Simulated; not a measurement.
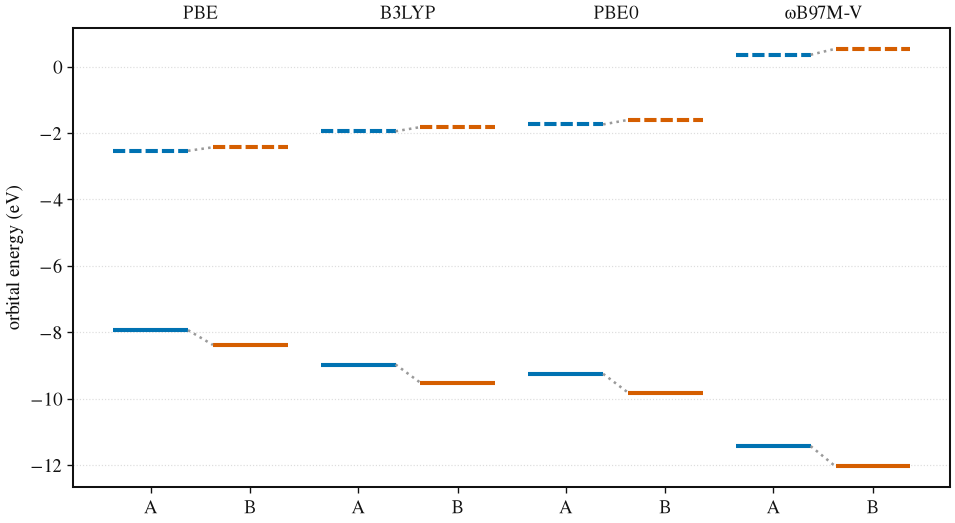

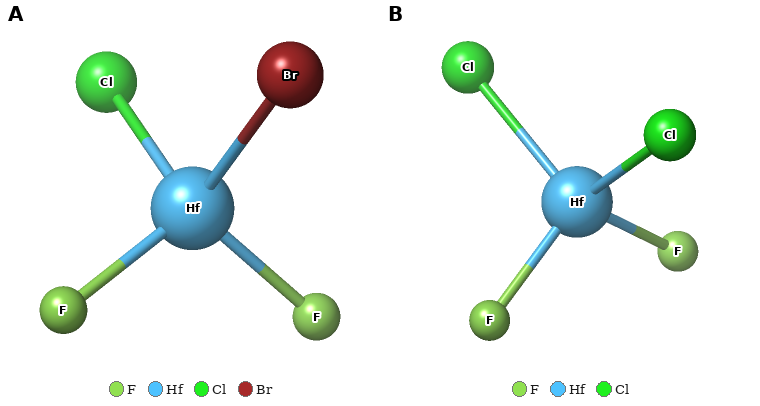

One change: A, HfBrClF₂ (SMILES [F][Hf]([F])([Cl])[Br]), becomes B, HfCl₂F₂ (SMILES [F][Hf]([F])([Cl])[Cl]). Br on Hf is replaced by Cl. HOMO (solid) and LUMO (dashed) computed in def2-TZVPP at PBE0-D4/def2-TZVP geometries, both minima by their frequencies, gas phase. Empty levels above zero depend strongly on the basis.

### What does the change do to HOMO and LUMO?

PBE: the HOMO falls by 0.45 eV, the LUMO rises by 0.11 eV, and the separation goes from 5.40 to 5.95 eV. B3LYP: the HOMO falls by 0.55 eV, the LUMO rises by 0.13 eV, and the separation goes from 7.03 to 7.70 eV. PBE0: the HOMO falls by 0.56 eV, the LUMO rises by 0.13 eV, and the separation goes from 7.51 to 8.21 eV. ωB97M-V: the HOMO falls by 0.61 eV, the LUMO rises by 0.18 eV, and the separation goes from 11.79 to 12.58 eV.

### Do the functionals agree on the effect?

They agree on the direction for both levels; the HOMO shift lies between −0.61 and −0.45 eV and the LUMO shift between 0.11 and 0.18 eV, while the separations themselves differ by up to 6.6 eV between functionals.

Known limits of this run: core potentials past krypton; spin-orbit coupling is left out, and with Hf it can shift these values.
